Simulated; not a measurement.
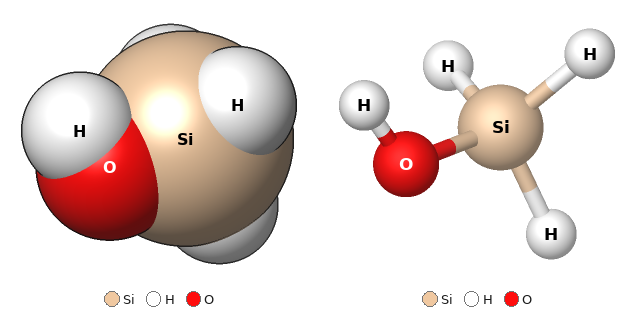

Two views of one molecule.

Computed geometry: PBE0-D4/def2-TZVP optimisation.

Question: Give the formula.

Answer: H₄OSi, 6 atoms: 4 hydrogen, 1 oxygen and 1 silicon.

Question: How many atoms are distinct by symmetry?

Answer: 5: 1 Si, 1 H, 2 H, 1 O, 1 H.

The parts below concern this one geometry. Atoms keep their numbers from picture to picture.

### Geometry

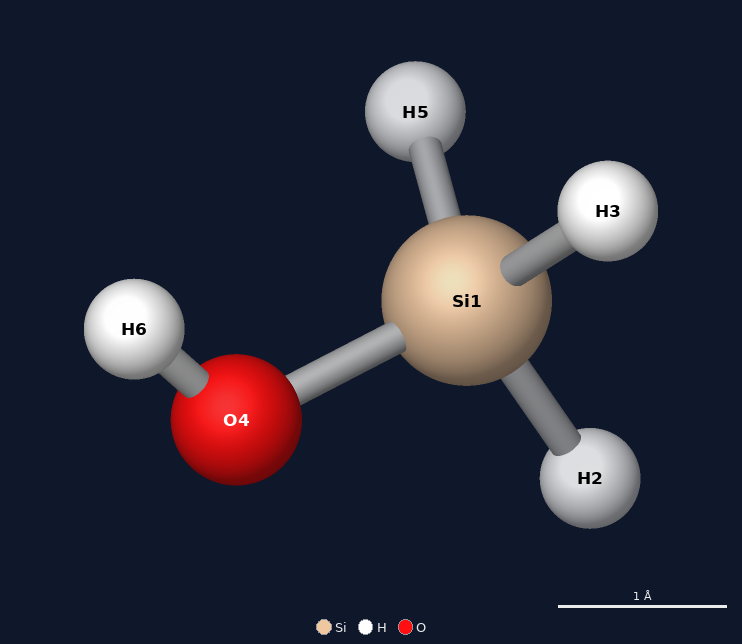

Numbered structure.

Question: What is the geometry at O4?

Answer: O4 has 2 neighbours (Si1 at 1.65, H6 at 0.96 Å); the arrangement is bent.

Question: What is the geometry at Si1?

Answer: Si1 has 4 neighbours (H2 at 1.48, H3 at 1.49, O4 at 1.65, H5 at 1.49 Å); the arrangement is tetrahedral.

### Electronic properties

Properties computed with RKS PBE0-D4/def2-TZVP.

What does the calculation give?

- dipole moment: 1.36 D
- harmonic zero-point energy: 100.9 kJ/mol

### Vibrations

Harmonic vibrations computed with RKS PBE0-D4/def2-TZVP at a stationary point of the same level.

Question: How many vibrational modes are there, and where do they lie?

Answer: 12 modes: 200, 680, 719, 848, 908, 947, 967, 993, 2207, 2212, 2259, 3930 cm⁻¹.

### Charges

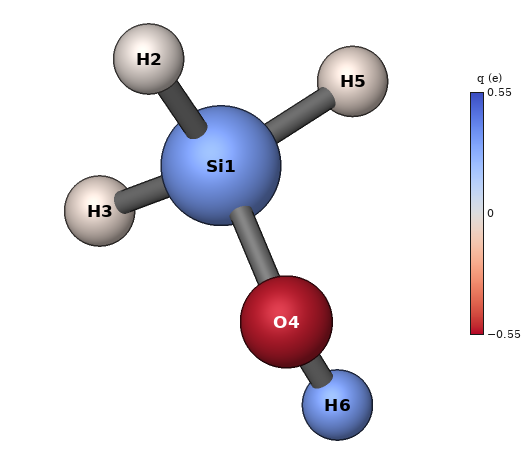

Atoms are coloured by their Mulliken charges. Method: RKS PBE0-D4/def2-TZVP.

List the Mulliken charges.

```tsv
atom	value (e)
Si1	0.33
H2	−0.03
H3	−0.05
O4	−0.53
H5	−0.05
H6	0.32
```

Mulliken values depend strongly on the basis set and can even reverse the polarity of a bond.

Wall time of the runs with 6 atoms in the input: PBE0-D4/def2-TZVP relaxation, 6.5 s; PBE0-D4/def2-TZVP vibrational analysis, 20 s. They ran on 2 threads (processor not recorded). This isn't a like-for-like benchmark. The program was a development build.
